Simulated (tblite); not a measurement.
Run report: C3H7FO2Si, geometry relaxation (part 1 of 4)

The run: geometry relaxation of C3H7FO2Si, SMILES C=C(O[SiH3])OCF. Method and program: GFN2-xTB geometry optimisation, gas phase (tblite 0.8.0).

It belongs to a series of runs on one base structure; here: terminal F group replaced by H.

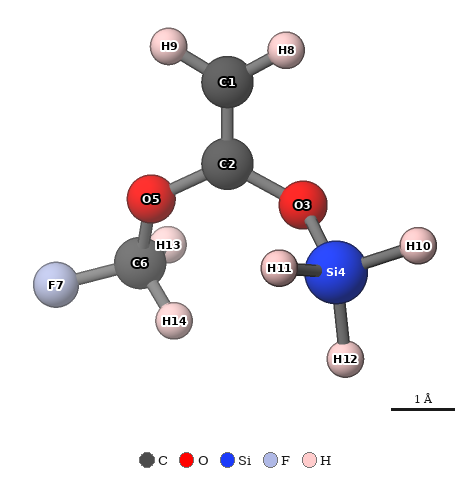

*The structure as given in the input (ball-and-stick view, seen at a tilt; atoms are numbered from 1 in the order of the input).*

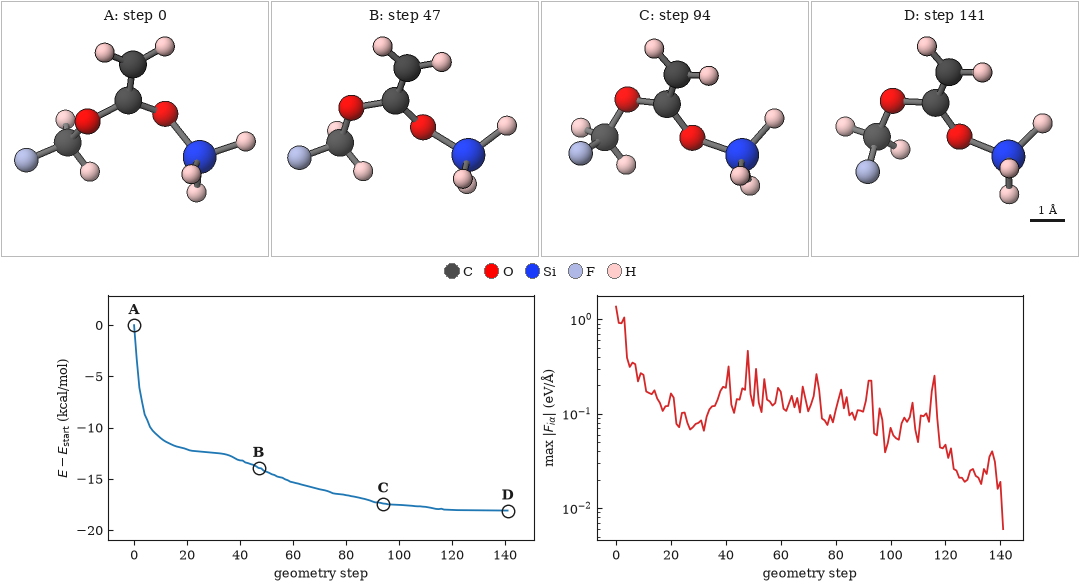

*Frames of the relaxation (ball-and-stick view, seen at a tilt) above the curves, on which the letters mark them (steps are counted from 0).*

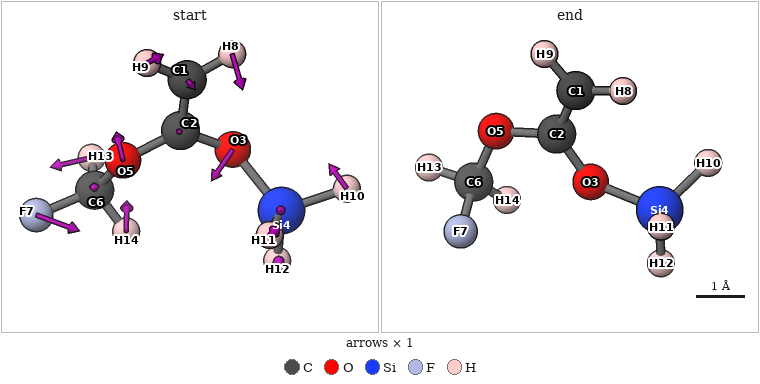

*Before (left) and after (right) the relaxation, at one scale (ball-and-stick view, seen at a tilt). The pink arrows give the displacements, at true length.*

The largest move after the best rigid fit is that of F7, 1.06 Å. By element the largest moves are F 1.06 Å, H 0.96 Å, O 0.87 Å, C 0.30 Å, Si 0.23 Å. Among the contacts that change: O3–Si4 1.692 → 1.634 Å, O5–C6 1.419 → 1.373 Å, C2–O3 1.374 → 1.334 Å, C6–H14 1.136 → 1.099 Å. Among the angles that change: O3–Si4–H12 112.5° → 98.4°, O3–C2–O5 126.3° → 114.3°, C1–C2–O3 116.7° → 126.4°. After 141 geometry steps the energy has fallen by 18.1 kcal/mol. The largest force component goes from 1.4 to 0.006 eV/Å. (Atoms are counted from 1 in the order of the input.)

The input and output of the run follow.

**Input**
```
{"job": {"kind": "relax", "xc": "GFN2-xTB", "basis": "xTB"}, "charge": 0, "multiplicity": 1}
C     -0.118500     2.105200     0.258700
C     -0.212200     0.794800    -0.005000
O      0.837900     0.226100    -0.684800
Si     2.074500    -0.752100    -0.072300
O     -1.324600     0.139000     0.474700
C     -1.977400    -0.932700    -0.187800
F     -3.078100    -1.373500     0.533800
H      0.752100     2.685800    -0.083200
H     -0.921800     2.605000     0.810900
H      3.377600    -0.216600    -0.473600
H      2.084100    -0.693600     1.411300
H      1.993800    -2.138700    -0.566500
H     -2.250100    -0.654700    -1.221300
H     -1.237900    -1.794500    -0.217000
```

The first line tells a small driver script what to run in tblite; the rest is the geometry in Å.

Launch command:
```bash
OMP_NUM_THREADS=1 python <driver script> task.json out
```

**The program's output**
```
step      E/eV     max force
  0    -669.33169    1.728
  1    -669.47512    1.272
  2    -669.59574    0.961
  3    -669.65522    1.087
  4    -669.70934    0.503
  5    -669.73334    0.445
  6    -669.76173    0.360
  7    -669.77744    0.350
  8    -669.78887    0.258
  9    -669.79924    0.289
 10    -669.80898    0.294
 11    -669.81760    0.239
 12    -669.82453    0.234
 13    -669.83020    0.195
 14    -669.83553    0.188
 15    -669.84058    0.160
 16    -669.84464    0.154
 17    -669.84749    0.154
 18    -669.84990    0.145
 19    -669.85297    0.208
 20    -669.85716    0.260
 21    -669.86107    0.205
 22    -669.86316    0.104
 23    -669.86417    0.082
 24    -669.86503    0.104
 25    -669.86613    0.111
 26    -669.86729    0.088
 27    -669.86832    0.080
 28    -669.86923    0.075
 29    -669.87023    0.082
 30    -669.87134    0.098
 31    -669.87241    0.102
 32    -669.87346    0.090
 33    -669.87479    0.117
 34    -669.87667    0.149
 35    -669.87932    0.182
 36    -669.88294    0.165
 37    -669.88786    0.193
 38    -669.89414    0.202
 39    -669.90028    0.215
 40    -669.90357    0.225
 41    -669.90427    0.353
 42    -669.91230    0.173
 43    -669.91513    0.124
 44    -669.91919    0.192
 45    -669.92246    0.178
 46    -669.92806    0.207
 47    -669.93560    0.196
 48    -669.93721    0.478
 49    -669.94769    0.176
 50    -669.95162    0.150
 51    -669.95633    0.410
 52    -669.96222    0.169
 53    -669.96540    0.141
 54    -669.97176    0.249
 55    -669.97466    0.144
 56    -669.97686    0.137
 57    -669.98344    0.171
 58    -669.98745    0.160
 59    -669.99382    0.193
 60    -669.99628    0.191
 61    -669.99930    0.136
 62    -670.00171    0.134
 63    -670.00518    0.142
 64    -670.00794    0.195
 65    -670.01097    0.137
 66    -670.01382    0.167
 67    -670.01677    0.128
 68    -670.01926    0.199
 69    -670.02238    0.154
 70    -670.02560    0.149
 71    -670.02783    0.151
 72    -670.03009    0.159
 73    -670.03322    0.279
 74    -670.03732    0.181
 75    -670.04247    0.140
 76    -670.04447    0.121
 77    -670.04564    0.104
 78    -670.04680    0.109
 79    -670.04810    0.103
 80    -670.05057    0.115
 81    -670.05212    0.153
 82    -670.05489    0.208
 83    -670.05660    0.157
 84    -670.05882    0.181
 85    -670.06136    0.114
 86    -670.06418    0.118
 87    -670.06650    0.098
 88    -670.06958    0.145
 89    -670.07295    0.157
 90    -670.07736    0.128
 91    -670.08111    0.156
 92    -670.08094    0.269
 93    -670.08314    0.235
 94    -670.08594    0.086
 95    -670.08707    0.083
 96    -670.08964    0.146
 97    -670.09010    0.100
 98    -670.09063    0.049
 99    -670.09103    0.062
100    -670.09166    0.087
101    -670.09226    0.072
102    -670.09306    0.065
103    -670.09372    0.068
104    -670.09453    0.100
105    -670.09565    0.115
106    -670.09705    0.103
107    -670.09783    0.100
108    -670.09782    0.151
109    -670.09925    0.075
110    -670.09997    0.062
111    -670.10183    0.099
112    -670.10395    0.107
113    -670.10652    0.138
114    -670.10883    0.112
115    -670.10961    0.175
116    -670.10796    0.272
117    -670.11156    0.100
118    -670.11208    0.049
119    -670.11268    0.059
120    -670.11313    0.068
121    -670.11371    0.036
122    -670.11384    0.047
123    -670.11396    0.030
124    -670.11404    0.030
125    -670.11413    0.022
126    -670.11421    0.022
127    -670.11429    0.021
128    -670.11436    0.027
129    -670.11445    0.031
130    -670.11457    0.031
131    -670.11469    0.033
132    -670.11479    0.025
133    -670.11487    0.021
134    -670.11494    0.028
135    -670.11502    0.027
136    -670.11515    0.039
137    -670.11533    0.043
138    -670.11551    0.033
139    -670.11564    0.018
140    -670.11568    0.021
141    -670.11571    0.007
```

**Trajectory as extended XYZ (Å, eV, eV/Å), 56 of the 142 frames kept, from step=0 to step=141**
```
14
Properties=species:S:1:pos:R:3:forces:R:3 step=0 energy=-669.33169
C    -0.1185    2.1052    0.2587   -0.1770   0.1410  -0.0020
C    -0.2122    0.7948   -0.0050    0.5060   1.1210  -0.2000
O     0.8379    0.2261   -0.6848   -0.3380  -1.3260   0.8420
Si    2.0745   -0.7521   -0.0723   -0.2220   0.3810   0.2190
O    -1.3246    0.1390    0.4747   -0.2350  -0.4430  -0.0140
C    -1.9774   -0.9327   -0.1878    1.3630  -0.7110   0.3180
F    -3.0781   -1.3735    0.5338    1.2440   0.9020  -0.7910
H     0.7521    2.6858   -0.0832   -0.6910  -0.5420   0.4440
H    -0.9218    2.6050    0.8109    0.5510  -0.2450  -0.4800
H     3.3776   -0.2166   -0.4736   -0.2910   0.1940  -0.2190
H     2.0841   -0.6936    1.4113   -0.2440  -0.0740  -0.4030
H     1.9938   -2.1387   -0.5665   -0.3260   0.3000   0.0240
H    -2.2501   -0.6547   -1.2213   -0.3780  -0.0470   0.3350
H    -1.2379   -1.7945   -0.2170   -0.7640   0.3480  -0.0720
14
Properties=species:S:1:pos:R:3:forces:R:3 step=3 energy=-669.65522
C    -0.1260    2.1084    0.2538    0.0350   0.2990  -0.0160
C    -0.2006    0.8234   -0.0110   -0.2710  -1.0470   0.1120
O     0.7989    0.1439   -0.6275   -0.4590  -0.2740   0.0920
Si    2.0672   -0.7375   -0.0580    0.1120  -0.1610   0.0000
O    -1.3106    0.1310    0.4714    0.3900   0.2460   0.0440
C    -1.9060   -0.9401   -0.1925    0.1260   0.4590  -0.2870
F    -3.0041   -1.3167    0.4942   -0.0760   0.1630   0.3280
H     0.7238    2.6634   -0.0579    0.3630   0.2290  -0.0010
H    -0.9030    2.5997    0.7877   -0.2950   0.1710   0.0180
H     3.3540   -0.1991   -0.4916   -0.1990   0.2480  -0.1920
H     2.0656   -0.6989    1.3909   -0.1220  -0.0380   0.2430
H     1.9676   -2.1125   -0.5643   -0.2500   0.1830  -0.0160
H    -2.2677   -0.6612   -1.1931    0.1390   0.0800  -0.1750
H    -1.2598   -1.8043   -0.2242    0.5070  -0.5570  -0.1510
14
Properties=species:S:1:pos:R:3:forces:R:3 step=5 energy=-669.73334
C    -0.1274    2.1048    0.2463    0.0920   0.1800  -0.0030
C    -0.2060    0.8079   -0.0021    0.1510   0.0060   0.1470
O     0.7629    0.0917   -0.6026   -0.0540  -0.2010  -0.1930
Si    2.0692   -0.7388   -0.0517   -0.0270  -0.0020   0.0860
O    -1.2913    0.1352    0.4744   -0.2590  -0.1900   0.1860
C    -1.8712   -0.9259   -0.2060   -0.1160  -0.3130   0.0760
F    -2.9767   -1.2841    0.4960   -0.0050   0.0560   0.2560
H     0.7330    2.6672   -0.0479    0.1390   0.0380   0.0280
H    -0.9122    2.6072    0.7791   -0.0380  -0.0350  -0.1660
H     3.3334   -0.1774   -0.5099   -0.1310   0.2490  -0.1590
H     2.0517   -0.7032    1.3969   -0.0380  -0.0320   0.2520
H     1.9428   -2.0937   -0.5651   -0.1840  -0.0720  -0.0960
H    -2.2657   -0.6580   -1.1937    0.3060   0.1590  -0.2820
H    -1.2431   -1.8331   -0.2359    0.1650   0.1570  -0.1320
14
Properties=species:S:1:pos:R:3:forces:R:3 step=8 energy=-669.78887
C    -0.1166    2.1061    0.2389    0.0700  -0.1370   0.0280
C    -0.1991    0.7986    0.0213   -0.0200  -0.0180  -0.0570
O     0.7278    0.0369   -0.6001    0.0270   0.1060   0.1010
Si    2.0660   -0.7413   -0.0354   -0.1060  -0.0090   0.0410
O    -1.2946    0.1241    0.4925    0.0610   0.0570  -0.0120
C    -1.8617   -0.9383   -0.2099    0.0050   0.1350   0.0780
F    -2.9574   -1.2610    0.5211    0.0060  -0.2070  -0.1310
H     0.7541    2.6728   -0.0371   -0.0520  -0.1130   0.0280
H    -0.9210    2.6082    0.7517    0.1300  -0.0810  -0.1770
H     3.2985   -0.1319   -0.5409   -0.2200   0.1190  -0.0150
H     2.0378   -0.7103    1.4261    0.0230  -0.0210  -0.0360
H     1.9037   -2.0871   -0.5763   -0.0450  -0.0050  -0.0130
H    -2.2249   -0.6420   -1.2156    0.1960  -0.0370   0.1630
H    -1.2133   -1.8354   -0.2586   -0.0750   0.2100   0.0020
14
Properties=species:S:1:pos:R:3:forces:R:3 step=10 energy=-669.80898
C    -0.1052    2.0976    0.2389    0.0260  -0.1080  -0.0120
C    -0.1966    0.7936    0.0265   -0.1150  -0.1550  -0.0760
O     0.7188    0.0266   -0.5950    0.0630   0.0530   0.0640
Si    2.0557   -0.7433   -0.0254   -0.0120  -0.0830  -0.0710
O    -1.2948    0.1234    0.5010    0.0560   0.1840   0.0920
C    -1.8610   -0.9362   -0.2029    0.1390   0.2580   0.0170
F    -2.9520   -1.2718    0.5220   -0.0570  -0.1800  -0.1710
H     0.7594    2.6655   -0.0314    0.1240  -0.0500  -0.0460
H    -0.9139    2.6012    0.7255   -0.0710   0.0610   0.0120
H     3.2659   -0.1030   -0.5543   -0.2250   0.0480   0.0410
H     2.0351   -0.7149    1.4365    0.0270  -0.0250  -0.0550
H     1.8848   -2.0871   -0.5825    0.0070   0.0700   0.0500
H    -2.1900   -0.6369   -1.2137   -0.0520   0.0260   0.0730
H    -1.2069   -1.8152   -0.2674    0.0910  -0.0980   0.0830
14
Properties=species:S:1:pos:R:3:forces:R:3 step=13 energy=-669.83020
C    -0.0914    2.0838    0.2373   -0.0350   0.1470  -0.0340
C    -0.2002    0.7828    0.0268    0.0300   0.1190   0.0900
O     0.7119    0.0142   -0.5840   -0.0840  -0.0410  -0.0590
Si    2.0431   -0.7531   -0.0186   -0.0050  -0.0090   0.0020
O    -1.2964    0.1371    0.5232   -0.1010  -0.0470   0.0390
C    -1.8444   -0.9187   -0.1917    0.0010  -0.1610  -0.0310
F    -2.9458   -1.2993    0.4991    0.0070  -0.0200  -0.1170
H     0.7780    2.6475   -0.0296    0.0870  -0.0790  -0.0620
H    -0.9109    2.5992    0.6955   -0.0100   0.0590   0.0520
H     3.2046   -0.0632   -0.5662   -0.0060   0.0470   0.0040
H     2.0352   -0.7243    1.4409    0.0350  -0.0460  -0.0080
H     1.8636   -2.0824   -0.5847    0.0370  -0.0920   0.0090
H    -2.1591   -0.6242   -1.2046   -0.0990   0.1220  -0.0170
H    -1.1888   -1.7998   -0.2654    0.1440   0.0000   0.1320
14
Properties=species:S:1:pos:R:3:forces:R:3 step=15 energy=-669.84058
C    -0.0879    2.0872    0.2333   -0.0280   0.0550  -0.0290
C    -0.2027    0.7838    0.0332   -0.0100   0.1000   0.1080
O     0.7023    0.0066   -0.5821   -0.1450  -0.0040   0.0480
Si    2.0365   -0.7599   -0.0174   -0.0910   0.0670  -0.0110
O    -1.3033    0.1434    0.5373   -0.0250  -0.1140  -0.1090
C    -1.8342   -0.9179   -0.1898   -0.0580  -0.1120  -0.0450
F    -2.9440   -1.3172    0.4756    0.0150  -0.0080  -0.0190
H     0.7963    2.6320   -0.0353   -0.0430  -0.0620  -0.0320
H    -0.9118    2.6052    0.6874    0.1170   0.0560   0.0150
H     3.1727   -0.0406   -0.5702    0.0900   0.0400  -0.0190
H     2.0387   -0.7330    1.4411    0.0270  -0.0500   0.0140
H     1.8578   -2.0868   -0.5837    0.0460  -0.1230  -0.0090
H    -2.1547   -0.6080   -1.2000    0.0500   0.0210   0.0330
H    -1.1663   -1.7953   -0.2516    0.0530   0.1340   0.0540
14
Properties=species:S:1:pos:R:3:forces:R:3 step=18 energy=-669.84990
C    -0.0873    2.0932    0.2278   -0.0110  -0.0660   0.0190
C    -0.2106    0.7884    0.0476   -0.1010  -0.0700  -0.0200
O     0.6816    0.0018   -0.5749   -0.0220  -0.0290   0.0640
Si    2.0228   -0.7604   -0.0205    0.0170   0.0020  -0.0410
O    -1.3132    0.1423    0.5419   -0.0670   0.0750   0.0500
C    -1.8307   -0.9232   -0.1918    0.0120   0.0810   0.0160
F    -2.9437   -1.3369    0.4544    0.0090  -0.0190   0.0350
H     0.8089    2.6133   -0.0453   -0.0380   0.0040  -0.0340
H    -0.9009    2.6201    0.6840    0.0710   0.1200   0.0400
H     3.1524   -0.0189   -0.5739    0.0020  -0.0380   0.0150
H     2.0453   -0.7465    1.4415    0.0040  -0.0370  -0.0500
H     1.8593   -2.1006   -0.5822    0.0420   0.0530   0.0310
H    -2.1446   -0.5939   -1.1955    0.0710  -0.0860  -0.0660
H    -1.1400   -1.7792   -0.2352    0.0110   0.0100  -0.0600
14
Properties=species:S:1:pos:R:3:forces:R:3 step=21 energy=-669.86107
C    -0.0895    2.0905    0.2252    0.0180   0.0610   0.0630
C    -0.2389    0.7866    0.0652    0.0370   0.0340  -0.0060
O     0.6453   -0.0146   -0.5502    0.0420  -0.0680  -0.0460
Si    2.0072   -0.7577   -0.0305    0.1030  -0.0430   0.0580
O    -1.3435    0.1522    0.5549   -0.1480   0.1140   0.0850
C    -1.8248   -0.9195   -0.1912    0.0090  -0.0110   0.0530
F    -2.9372   -1.3635    0.4343    0.0140  -0.0200  -0.0220
H     0.8132    2.5875   -0.0652    0.0420  -0.0200  -0.0560
H    -0.8666    2.6644    0.6867   -0.0300   0.0240   0.0310
H     3.1299    0.0019   -0.5773   -0.0440  -0.0460  -0.0010
H     2.0542   -0.7727    1.4314   -0.0060  -0.0010  -0.0370
H     1.8699   -2.1090   -0.5753    0.0030   0.1080  -0.0220
H    -2.1139   -0.5954   -1.2025   -0.0220  -0.0640  -0.0700
H    -1.1060   -1.7510   -0.2275   -0.0190  -0.0670  -0.0310
```

Time and hardware: the GFN2-xTB geometry optimisation behind this (14 atoms in its input) took 1.3 s of wall time on one thread of Arm Neoverse N1, with a peak memory of 0.18 GiB. The host was shared with other jobs.
